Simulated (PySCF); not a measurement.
# From one method to the next for SrO⁺, part 3 of 3

PySCF 2.14.0; each run moves one setting of the base script, with the edits that it forces. The steps go on from the part before.

### Step 6. CASSCF (ROHF)

Edit 4 changes step after the SCF: tda → casscf; SCF type: UHF → ROHF; active space: none → 5 electrons in 4 orbitals.

The input, input.py:

```python
from pyscf import gto, scf, mcscf

mol = gto.M(
    atom='Sr 0 0 0; O 0 0 2.241',
    basis='crenbl',
    ecp={'Sr': 'crenbl', 'O': 'crenbl'},
    charge=1,
    spin=1,
    verbose=4,
)
mf = scf.ROHF(mol)
mf.kernel()
mc = mcscf.CASSCF(mf, 4, 5)
mc.kernel()
mc.analyze()
mf.dip_moment()
print('orbital energies (hartree):', mf.mo_energy[..., max(0, mol.nelec[1]-3):mol.nelec[0]+3].round(4))
```

Started as:

```console
$ OMP_NUM_THREADS=1 python input.py
```

The log of the run:

```text
[... 20 set-up lines left out, the same as in an earlier log ...]
******** <class 'pyscf.scf.rohf.ROHF'> ********
method = ROHF
[... 12 set-up lines left out, the same as in an earlier log ...]
num. doubly occ = 7  num. singly occ = 1
[... 1 set-up line left out, the same as in an earlier log ...]
init E= -34.1482877679478
  HOMO = -0.507879654972792  LUMO = -0.197843763262647  gap/eV = 8.43651
cycle= 1 E= -45.7284984389426  delta_E= -11.6  |g|= 0.744  |ddm|= 7.93

WARN: HOMO -0.159053292719555 >= LUMO -0.205356416475462

cycle= 2 E= -45.7400210494234  delta_E= -0.0115  |g|= 0.261  |ddm|= 0.466
  HOMO = -0.333399343336992  LUMO = -0.203293965567363  gap/eV = 3.54035
cycle= 3 E= -45.7620964114386  delta_E= -0.0221  |g|= 0.137  |ddm|= 0.338
  HOMO = -0.270272634984341  LUMO = -0.2034377791226  gap/eV = 1.81867
cycle= 4 E= -45.7685238869969  delta_E= -0.00643  |g|= 0.022  |ddm|= 0.14
  HOMO = -0.264044177655642  LUMO = -0.203501326329415  gap/eV = 1.64745
cycle= 5 E= -45.7691594127638  delta_E= -0.000636  |g|= 0.0161  |ddm|= 0.0544
  HOMO = -0.254398867458701  LUMO = -0.203527645134657  gap/eV = 1.38428
cycle= 6 E= -45.7693058234831  delta_E= -0.000146  |g|= 0.00478  |ddm|= 0.0221
  HOMO = -0.257111118221154  LUMO = -0.203406268525701  gap/eV = 1.46138
cycle= 7 E= -45.7693374343193  delta_E= -3.16e-05  |g|= 0.00224  |ddm|= 0.0154
  HOMO = -0.256418188673178  LUMO = -0.203381991798493  gap/eV = 1.44319
cycle= 8 E= -45.7693508610101  delta_E= -1.34e-05  |g|= 0.000342  |ddm|= 0.00853
  HOMO = -0.25632157358521  LUMO = -0.203381970301044  gap/eV = 1.44056
cycle= 9 E= -45.7693510199907  delta_E= -1.59e-07  |g|= 7.44e-05  |ddm|= 0.0012
  HOMO = -0.256358094373615  LUMO = -0.203380313156905  gap/eV = 1.44160
cycle= 10 E= -45.7693510276391  delta_E= -7.65e-09  |g|= 8.41e-06  |ddm|= 0.000156
  HOMO = -0.256354075186759  LUMO = -0.203379529072485  gap/eV = 1.44151
cycle= 11 E= -45.7693510277309  delta_E= -9.18e-11  |g|= 1.74e-06  |ddm|= 2.01e-05
  HOMO = -0.256354216827555  LUMO = -0.203379447786242  gap/eV = 1.44152
Extra cycle  E= -45.7693510277342  delta_E= -3.35e-12  |g|= 8.29e-07  |ddm|= 3.25e-06
converged SCF energy = -45.7693510277342

******** <class 'pyscf.mcscf.mc1step.CASSCF'> ********
CAS (3e+2e, 4o), ncore = 5, nvir = 27
max_cycle_macro = 50
max_cycle_micro = 4
conv_tol = 1e-07
conv_tol_grad = None
orbital rotation max_stepsize = 0.02
orbital rotation threshold for CI restart = 0.01
augmented hessian ah_max_cycle = 30
augmented hessian ah_conv_tol = 1e-12
augmented hessian ah_linear dependence = 1e-14
augmented hessian ah_level shift = 1e-08
augmented hessian ah_start_tol = 2.5
augmented hessian ah_start_cycle = 3
augmented hessian ah_grad_trust_region = 3
kf_trust_region = 3
kf_interval = 4
ci_response_space = 4
ci_grad_trust_region = 3
with_dep4 0
natorb = False
canonicalization = True
sorting_mo_energy = False
ao2mo_level = 2
internal_rotation = False
******** <class 'pyscf.fci.direct_spin1.FCISolver'> ********
max. cycles = 50
conv_tol = 1e-08
davidson only = False
linear dependence = 1e-12
level shift = 0.001
max iter space = 12
nroots = 1
pspace_size = 400
spin = None
CASCI E = -45.7696276892195  S^2 = 0.7500000
Set conv_tol_grad to 0.000316228
macro iter   1 ( 21 JK    4 micro), CASSCF E = -45.7724911078932  dE = -2.86341867e-03  S^2 = 0.7500000
               |grad[o]|=0.00332  |grad[c]|=0.0114  |ddm|=0.0393  |maxRot[o]|=0.303
macro iter   2 ( 21 JK    4 micro), CASSCF E = -45.7789742576792  dE = -6.48314979e-03  S^2 = 0.7500000
               |grad[o]|=0.0312  |grad[c]|=0.0099  |ddm|=0.0119  |maxRot[o]|=0.313
macro iter   3 ( 21 JK    4 micro), CASSCF E = -45.7812104324014  dE = -2.23617472e-03  S^2 = 0.7500000
               |grad[o]|=0.0308  |grad[c]|=0.00481  |ddm|=0.00205  |maxRot[o]|=0.139
macro iter   4 ( 21 JK    4 micro), CASSCF E = -45.7832072541867  dE = -1.99682179e-03  S^2 = 0.7500000
               |grad[o]|=0.0256  |grad[c]|=0.00519  |ddm|=0.0019  |maxRot[o]|=0.136
macro iter   5 ( 21 JK    4 micro), CASSCF E = -45.7835403722346  dE = -3.33118048e-04  S^2 = 0.7500000
               |grad[o]|=0.013  |grad[c]|=0.00654  |ddm|=0.00108  |maxRot[o]|=0.0976
macro iter   6 ( 17 JK    4 micro), CASSCF E = -45.7840133426359  dE = -4.72970401e-04  S^2 = 0.7500000
               |grad[o]|=0.00688  |grad[c]|=0.0156  |ddm|=0.00629  |maxRot[o]|=0.113
macro iter   7 ( 20 JK    4 micro), CASSCF E = -45.7841536807104  dE = -1.40338074e-04  S^2 = 0.7500000
               |grad[o]|=0.00333  |grad[c]|=0.000735  |ddm|=0.000539  |maxRot[o]|=0.0805
macro iter   8 ( 21 JK    4 micro), CASSCF E = -45.7841578696837  dE = -4.18897334e-06  S^2 = 0.7500000
               |grad[o]|=0.0016  |grad[c]|=0.00287  |ddm|=0.00192  |maxRot[o]|=0.00628
macro iter   9 ( 21 JK    4 micro), CASSCF E = -45.7841584376302  dE = -5.67946522e-07  S^2 = 0.7500000
               |grad[o]|=0.000896  |grad[c]|=0.00281  |ddm|=0.00103  |maxRot[o]|=0.00204
macro iter  10 (  7 JK    2 micro), CASSCF E = -45.7841633973540  dE = -4.95972375e-06  S^2 = 0.7500000
               |grad[o]|=0.000466  |grad[c]|=0.00215  |ddm|=0.000231  |maxRot[o]|=0.0699
macro iter  11 ( 11 JK    3 micro), CASSCF E = -45.7841635823316  dE = -1.84977587e-07  S^2 = 0.7500000
               |grad[o]|=0.000281  |grad[c]|=0.000462  |ddm|=0.000371  |maxRot[o]|=0.032
macro iter  12 (  5 JK    1 micro), CASSCF E = -45.7841637099613  dE = -1.27629683e-07  S^2 = 0.7500000
               |grad[o]|=9.25e-05  |grad[c]|=7.84e-05  |ddm|=5.32e-05  |maxRot[o]|=0.0119
macro iter  13 (  3 JK    1 micro), CASSCF E = -45.7841637106891  dE = -7.27865768e-10  S^2 = 0.7500000
               |grad[o]|=4.13e-05  |grad[c]|=1.39e-05  |ddm|=1.93e-05  |maxRot[o]|=6.22e-05
1-step CASSCF converged in  13 macro (210 JK  43 micro) steps
CASSCF canonicalization
Density matrix diagonal elements [1.98433112 1.99974453 1.         0.01592435]
CASSCF energy = -45.7841637106891
CASCI E = -45.7841637106891  E(CI) = -9.61326101435254  S^2 = 0.7500000
Natural occ [1.99974453 1.98568273 1.         0.01457274]
Natural orbital (expansion on meta-Lowdin AOs) in CAS space
               #1        #2        #3        #4
0 Sr 4s         -0.00000  -0.00481   0.00000  -0.00581
0 Sr 5s         -0.00000   0.22277  -0.00000  -0.46387
0 Sr 6s         -0.00000  -0.06750   0.00000   0.21912
0 Sr 7s         -0.00000  -0.00486   0.00000  -0.00443
0 Sr 8s          0.00000   0.04496  -0.00000  -0.09001
0 Sr 4px        -0.00000  -0.02044   0.00000   0.00192
0 Sr 4py        -0.00233   0.00000  -0.00002   0.00000
0 Sr 4pz         0.00000  -0.00000  -0.01532   0.00000
0 Sr 5px         0.00000  -0.04564   0.00000   0.05824
0 Sr 5py        -0.01954  -0.00000   0.00005   0.00000
0 Sr 5pz        -0.00003  -0.00000  -0.03209   0.00000
0 Sr 6px         0.00000  -0.14715   0.00000   0.03900
0 Sr 6py         0.08249   0.00000   0.00007  -0.00000
0 Sr 6pz        -0.00012   0.00000   0.04416  -0.00000
0 Sr 7px         0.00000   0.00406  -0.00000   0.09182
0 Sr 7py         0.01621   0.00000   0.00001  -0.00000
0 Sr 7pz         0.00002  -0.00000  -0.00896   0.00000
0 Sr 8px         0.00000   0.02888  -0.00000  -0.16656
0 Sr 8py        -0.01165  -0.00000  -0.00001  -0.00000
0 Sr 8pz         0.00002  -0.00000  -0.00863   0.00000
1 O 2s          -0.00000   0.35396   0.00000   0.07282
1 O 3s           0.00000   0.00304  -0.00000  -0.36168
1 O 4s          -0.00000   0.00781   0.00000   0.09495
1 O 5s          -0.00000   0.06385   0.00000  -0.06501
1 O 2px          0.99266   0.00000   0.00147  -0.00000
1 O 2py         -0.00146   0.00000   0.99738   0.00000
1 O 2pz          0.00000   0.88652  -0.00000   0.17472
1 O 3px          0.07499   0.00000   0.00005   0.00000
1 O 3py         -0.00011   0.00000   0.03710  -0.00000
1 O 3pz          0.00000   0.04881  -0.00000  -0.62094
1 O 4px          0.03321   0.00000   0.00003   0.00000
1 O 4py         -0.00005   0.00000   0.02181  -0.00000
1 O 4pz          0.00000   0.03169  -0.00000  -0.33843
1 O 5px          0.01767   0.00000   0.00001   0.00000
1 O 5py         -0.00003   0.00000   0.00360  -0.00000
1 O 5pz          0.00000   0.00145   0.00000  -0.08707
<mo_coeff-mcscf|mo_coeff-hf>  1      1        0.99999467
<mo_coeff-mcscf|mo_coeff-hf>  2      3        0.99999995
<mo_coeff-mcscf|mo_coeff-hf>  3      4        0.99815512
<mo_coeff-mcscf|mo_coeff-hf>  4      2        0.94658381
<mo_coeff-mcscf|mo_coeff-hf>  5      5        0.85692895
<mo_coeff-mcscf|mo_coeff-hf>  5      6        0.46159146
<mo_coeff-mcscf|mo_coeff-hf>  6      5       -0.41412353
<mo_coeff-mcscf|mo_coeff-hf>  6      6        0.88119269
<mo_coeff-mcscf|mo_coeff-hf>  7      7        0.99814634
<mo_coeff-mcscf|mo_coeff-hf>  8      8        0.99998468
<mo_coeff-mcscf|mo_coeff-hf>  9      22      -0.70135212
<mo_coeff-mcscf|mo_coeff-hf>  10     9        0.82421012
<mo_coeff-mcscf|mo_coeff-hf>  10     12      -0.49280960
<mo_coeff-mcscf|mo_coeff-hf>  11     10       0.99999445
<mo_coeff-mcscf|mo_coeff-hf>  12     11       0.99999271
<mo_coeff-mcscf|mo_coeff-hf>  13     12       0.62299392
<mo_coeff-mcscf|mo_coeff-hf>  13     13       0.67605947
<mo_coeff-mcscf|mo_coeff-hf>  14     12      -0.45255047
<mo_coeff-mcscf|mo_coeff-hf>  14     13       0.72014619
<mo_coeff-mcscf|mo_coeff-hf>  14     16       0.47548504
<mo_coeff-mcscf|mo_coeff-hf>  15     14       0.99999771
<mo_coeff-mcscf|mo_coeff-hf>  16     15       0.99999743
<mo_coeff-mcscf|mo_coeff-hf>  17     16       0.72830269
<mo_coeff-mcscf|mo_coeff-hf>  18     17       0.82442497
<mo_coeff-mcscf|mo_coeff-hf>  18     22       0.52790194
<mo_coeff-mcscf|mo_coeff-hf>  19     19       0.99964035
<mo_coeff-mcscf|mo_coeff-hf>  20     18       0.99971188
<mo_coeff-mcscf|mo_coeff-hf>  21     20       0.99965028
<mo_coeff-mcscf|mo_coeff-hf>  22     21       0.99971456
<mo_coeff-mcscf|mo_coeff-hf>  23     23       0.96453000
<mo_coeff-mcscf|mo_coeff-hf>  24     24       0.99748680
<mo_coeff-mcscf|mo_coeff-hf>  25     25       0.98017702
<mo_coeff-mcscf|mo_coeff-hf>  26     28       0.98449415
<mo_coeff-mcscf|mo_coeff-hf>  27     26       0.99999982
<mo_coeff-mcscf|mo_coeff-hf>  28     27       0.99999994
<mo_coeff-mcscf|mo_coeff-hf>  29     29       1.00000000
<mo_coeff-mcscf|mo_coeff-hf>  30     30       1.00000000
<mo_coeff-mcscf|mo_coeff-hf>  31     31       0.99999999
<mo_coeff-mcscf|mo_coeff-hf>  32     32       1.00000000
<mo_coeff-mcscf|mo_coeff-hf>  33     33       1.00000000
<mo_coeff-mcscf|mo_coeff-hf>  34     34       0.99998838
<mo_coeff-mcscf|mo_coeff-hf>  35     35       0.99999998
<mo_coeff-mcscf|mo_coeff-hf>  36     36       0.99999831
** Largest CI components **
  [alpha occ-orbitals] [beta occ-orbitals]            CI coefficient
  [0 1 2]              [0 1]                          -0.995472347654
 ** Mulliken pop on meta-lowdin orthogonal AOs  **
 ** Mulliken pop  **
pop of  0 Sr 4s           1.95357
pop of  0 Sr 5s           0.11024
pop of  0 Sr 6s           0.01449
pop of  0 Sr 7s           0.00230
pop of  0 Sr 8s           0.04724
pop of  0 Sr 4px          0.00974
pop of  0 Sr 4py          0.19807
pop of  0 Sr 4pz          0.19721
pop of  0 Sr 5px          0.11655
pop of  0 Sr 5py          1.79279
pop of  0 Sr 5pz          1.79192
pop of  0 Sr 6px          1.78630
pop of  0 Sr 6py          0.01361
pop of  0 Sr 6pz          0.00198
pop of  0 Sr 7px          0.00382
pop of  0 Sr 7py          0.00320
pop of  0 Sr 7pz          0.00297
pop of  0 Sr 8px          0.00283
pop of  0 Sr 8py          0.00469
pop of  0 Sr 8pz          0.00438
pop of  1 O 2s            1.90620
pop of  1 O 3s            0.01999
pop of  1 O 4s            0.02381
pop of  1 O 5s            0.05028
pop of  1 O 2px           1.97129
pop of  1 O 2py           0.99707
pop of  1 O 2pz           1.89528
pop of  1 O 3px           0.01258
pop of  1 O 3py           0.00322
pop of  1 O 3pz           0.04256
pop of  1 O 4px           0.00221
pop of  1 O 4py           0.00048
pop of  1 O 4pz           0.00413
pop of  1 O 5px           0.00129
pop of  1 O 5py           0.00076
pop of  1 O 5pz           0.01092
 ** Mulliken atomic charges  **
charge of    0Sr =      1.94207
charge of    1O =     -0.94207
Mulliken spin population analysis on meta-Lowdin AOs:
 ** Mulliken pop on meta-lowdin orthogonal AOs  **
 ** Mulliken pop  **
pop of  0 Sr 4s           0.00000
pop of  0 Sr 5s          -0.00417
pop of  0 Sr 6s          -0.00059
pop of  0 Sr 7s           0.00000
pop of  0 Sr 8s          -0.00016
pop of  0 Sr 4px         -0.00000
pop of  0 Sr 4py          0.00000
pop of  0 Sr 4pz          0.00023
pop of  0 Sr 5px         -0.00011
pop of  0 Sr 5py          0.00000
pop of  0 Sr 5pz          0.00103
pop of  0 Sr 6px         -0.00023
pop of  0 Sr 6py          0.00000
pop of  0 Sr 6pz          0.00195
pop of  0 Sr 7px          0.00002
pop of  0 Sr 7py          0.00000
pop of  0 Sr 7pz          0.00008
pop of  0 Sr 8px         -0.00019
pop of  0 Sr 8py          0.00000
pop of  0 Sr 8pz          0.00007
pop of  1 O 2s            0.00111
pop of  1 O 3s            0.00000
pop of  1 O 4s            0.00003
pop of  1 O 5s           -0.00017
pop of  1 O 2px           0.00000
pop of  1 O 2py           0.99404
pop of  1 O 2pz           0.00670
pop of  1 O 3px           0.00000
pop of  1 O 3py           0.00138
pop of  1 O 3pz          -0.00111
pop of  1 O 4px           0.00000
pop of  1 O 4py           0.00048
pop of  1 O 4pz          -0.00040
pop of  1 O 5px           0.00000
pop of  1 O 5py           0.00001
pop of  1 O 5pz          -0.00000
 ** Mulliken atomic charges  **
charge of    0Sr =     10.00206
charge of    1O =      4.99794
spop of 0 Sr 4s         0.00000
spop of 0 Sr 5s        -0.00417
spop of 0 Sr 6s        -0.00059
spop of 0 Sr 7s         0.00000
spop of 0 Sr 8s        -0.00016
spop of 0 Sr 4px       -0.00000
spop of 0 Sr 4py        0.00000
spop of 0 Sr 4pz        0.00023
spop of 0 Sr 5px       -0.00011
spop of 0 Sr 5py        0.00000
spop of 0 Sr 5pz        0.00103
spop of 0 Sr 6px       -0.00023
spop of 0 Sr 6py        0.00000
spop of 0 Sr 6pz        0.00195
spop of 0 Sr 7px        0.00002
spop of 0 Sr 7py        0.00000
spop of 0 Sr 7pz        0.00008
spop of 0 Sr 8px       -0.00019
spop of 0 Sr 8py        0.00000
spop of 0 Sr 8pz        0.00007
spop of 1 O 2s          0.00111
spop of 1 O 3s          0.00000
spop of 1 O 4s          0.00003
spop of 1 O 5s         -0.00017
spop of 1 O 2px         0.00000
spop of 1 O 2py         0.99404
spop of 1 O 2pz         0.00670
spop of 1 O 3px         0.00000
spop of 1 O 3py         0.00138
spop of 1 O 3pz        -0.00111
spop of 1 O 4px         0.00000
spop of 1 O 4py         0.00048
spop of 1 O 4pz        -0.00040
spop of 1 O 5px         0.00000
spop of 1 O 5py         0.00001
spop of 1 O 5pz        -0.00000
Mulliken atomic spins:
spin of  0Sr =     -0.00206
spin of  1O =      1.00206

WARN: System has nonzero charge 1; the dipole moment is origin-dependent.
Location of origin: [0. 0. 0.]

Dipole moment(X, Y, Z, Debye):  0.00000,  0.00000, -9.57259
orbital energies (hartree): [-1.219  -0.5308 -0.5279 -0.2564 -0.2034 -0.1158 -0.1144]
```

Wall time 3.8 s (1 thread of Arm Neoverse V1, shared host).

This run: E(SCF) = -45.769351 Eh (+0.0301 eV from the base), 11 cycles, E(CAS) − E(SCF) = -0.01481 Eh.

Natural occupations of the active orbitals: 2.00, 1.99, 1.00, 0.01. All lie within 0.1 of a whole number.

### Step 7. Gradient

Edit 5 changes step after the SCF: tda → gradient.

The input, input.py:

```python
from pyscf import gto, scf

mol = gto.M(
    atom='Sr 0 0 0; O 0 0 2.241',
    basis='crenbl',
    ecp={'Sr': 'crenbl', 'O': 'crenbl'},
    charge=1,
    spin=1,
    verbose=4,
)
mf = scf.UHF(mol)
mf.kernel()
mf.nuc_grad_method().kernel()
mf.dip_moment()
print('orbital energies (hartree):', [e[max(0, n-3):n+3].round(4) for e, n in zip(mf.mo_energy, mol.nelec)])
```

Started as:

```console
$ OMP_NUM_THREADS=1 python input.py
```

The log of the run:

```text
[... 36 set-up lines left out, the same as in an earlier log ...]
init E= -34.1482877679478
[... the frontier-level lines of each cycle are left out ...]

cycle= 1 E= -45.7284984389426  delta_E= -11.6  |g|= 0.53  |ddm|= 7.93
cycle= 2 E= -45.7629030775891  delta_E= -0.0344  |g|= 0.142  |ddm|= 0.422
cycle= 3 E= -45.7692105727032  delta_E= -0.00631  |g|= 0.0528  |ddm|= 0.155
cycle= 4 E= -45.7702830134555  delta_E= -0.00107  |g|= 0.00849  |ddm|= 0.0456
cycle= 5 E= -45.7704183110353  delta_E= -0.000135  |g|= 0.00358  |ddm|= 0.0287
cycle= 6 E= -45.7704507507056  delta_E= -3.24e-05  |g|= 0.00108  |ddm|= 0.0189
cycle= 7 E= -45.7704548134551  delta_E= -4.06e-06  |g|= 0.000393  |ddm|= 0.00788
cycle= 8 E= -45.7704554903411  delta_E= -6.77e-07  |g|= 0.000145  |ddm|= 0.00371
cycle= 9 E= -45.7704555830726  delta_E= -9.27e-08  |g|= 4.57e-05  |ddm|= 0.00152
cycle= 10 E= -45.7704555903461  delta_E= -7.27e-09  |g|= 1.13e-05  |ddm|= 0.000417
cycle= 11 E= -45.7704555906173  delta_E= -2.71e-10  |g|= 1.52e-06  |ddm|= 7.05e-05
Extra cycle  E= -45.77045559062  delta_E= -2.67e-12  |g|= 7.18e-07  |ddm|= 2.47e-06
converged SCF energy = -45.77045559062  <S^2> = 0.75806187  2S+1 = 2.0080457

******** <class 'pyscf.grad.uhf.Gradients'> for <class 'pyscf.scf.uhf.UHF'> ********
unit = Eh/Bohr
--------------- UHF gradients ---------------
         x                y                z
0 Sr     0.0000000000    -0.0000000000     0.0234542460
1 O    -0.0000000000     0.0000000000    -0.0234542460
----------------------------------------------

WARN: System has nonzero charge 1; the dipole moment is origin-dependent.
Location of origin: [0. 0. 0.]

Dipole moment(X, Y, Z, Debye): -0.00000,  0.00000, -9.51202
orbital energies (hartree): [array([-0.6383, -0.5627, -0.5572, -0.2032, -0.1179, -0.1145]), array([-1.1422, -0.5015, -0.5006, -0.2029, -0.1243, -0.114 ])]
```

Run time: 1.2 s. Hardware: 1 thread of Arm Neoverse V1, shared host.

Result: E(SCF) = -45.770456 Eh (no change), 11 cycles, ⟨S²⟩ = 0.758, gradient on the second atom -0.0235 Eh/bohr.

### Step 8. All runs together

This closing draws on all 3 parts.

```csv
run,E(SCF) (hartree),from base (eV),cycles,"gap, α spin (eV)",after the SCF
base,-45.770456,0,11,9.63,lowest root found 3.34 eV
geometry optimisation,-45.770456,0.0000,11,9.63,"bond 2.329 Å, -0.050 eV"
MP2,-45.770456,0.0000,11,9.63,MP2 correlation -3.388 eV
r2scan (UKS),-46.317982,not comparable,16,2.66,n/a
CASSCF (ROHF),-45.769351,+0.0301,11,n/a,CASSCF correlation -0.403 eV
gradient,-45.770456,0.0000,11,9.63,n/a
```

SCF columns refer to the geometry typed in the script.

Wall time on 1 thread of Arm Neoverse V1, shared host, start-up included: base 1.4 s; geometry optimisation 2.7 s; MP2 0.96 s; r2scan (UKS) 4.2 s; CASSCF (ROHF) 3.8 s; gradient 1.2 s.

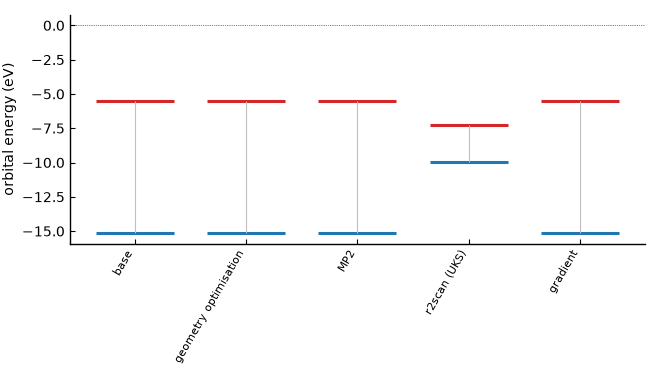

Highest filled (blue) and lowest empty (red) level of each run. Open-shell runs show the α spin alone.

What this shows: A lower total energy from another functional means nothing by itself. The dearest run is “r2scan (UKS)”, at 4.2 s against 1.4 s.
